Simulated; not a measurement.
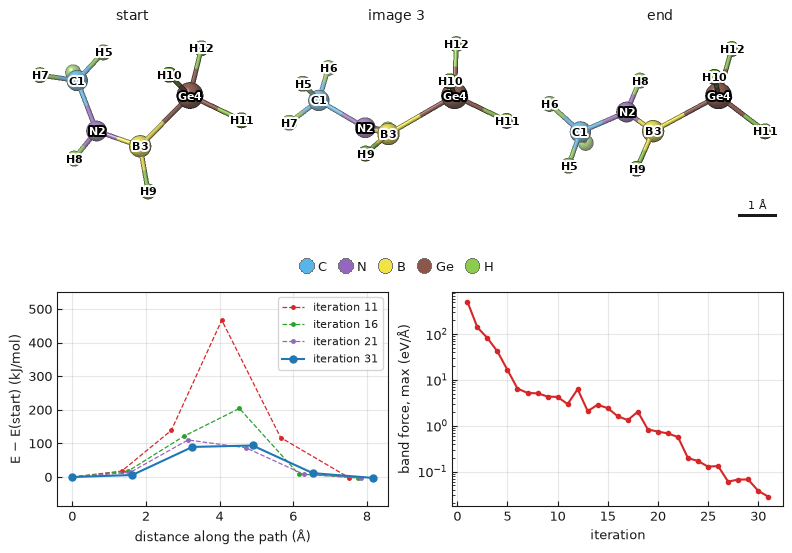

NEB run on CH₈BGeN. Images are numbered from 0 (start) to 5 (end). The plot follows the band through its iterations. Style: ball-and-stick. Shown at a tilt.

Computed with RKS PBE0-D4/def2-SVP. Settings: 4 movable images; no climbing image; force threshold 0.03 eV/Å; iteration limit 60; starting path through a guess of the saddle point.

> Judge this run.

The run is converged, with reservations. The band converged in 31 iterations. The largest component of the band force went from 520 to 0.028 eV/Å. No image climbed, so unless symmetry puts the highest image on the saddle point, the true maximum along this path can be higher. The first iteration put the highest image at 21809.7 kJ/mol. Forward barrier 94.0 kJ/mol, backward barrier 96.5 kJ/mol, with image 3 at the top; the reaction energy is −2.6 kJ/mol.

Time and hardware: the PBE0-D4/def2-SVP path search behind this (12 atoms in its input) took 5 min of wall time on 2 threads of Intel Xeon Platinum 8488C (Sapphire Rapids), with a peak memory of 0.29 GiB. The host was shared, so the time is rough. The program was a development build.
